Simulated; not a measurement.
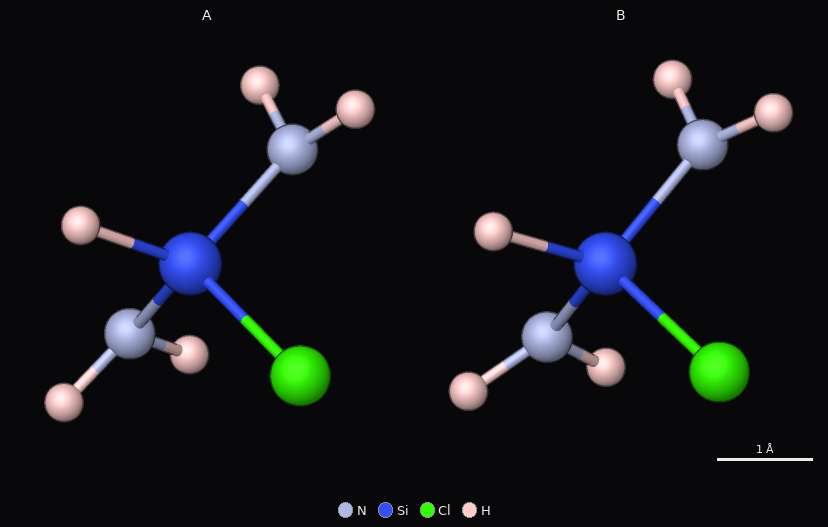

Two geometries of SiN₂H₅Cl, drawn at one scale. One is the start of a relaxation, the other its converged end. A ball-and-stick model, seen from a free direction.

Computed with RKS PBE0-D4/def2-TZVP. Set-up: force threshold 0.005 eV/Å; at most 150 steps.

### Which geometry has the lower energy?

Structure B is the relaxed one. The start comes from GFN2-xTB. The largest move after the best rigid fit is that of an H atom, 0.16 Å. Largest moves by element: H 0.16 Å, Cl 0.07 Å, N 0.07 Å, Si 0.04 Å. Among the contacts that change: Cl–Si 2.033 → 2.073 Å, H–Si 1.459 → 1.481 Å, N–Si 1.718 → 1.697 Å. Among the angles between lasting bonds that change: N–Si–N 104.6° → 107.9°, Cl–Si–H 107.0° → 104.4°, Si–N–H 118.8° → 120.9°. The energy falls by 1.17 kcal/mol in 6 accepted moves (7 points after the start). The largest force component goes from 1.1 to 0.0029 eV/Å. The line search rejected the trial step at point 3 of the run, counted from 0. The run took of the order of 70 core-seconds on a shared host.
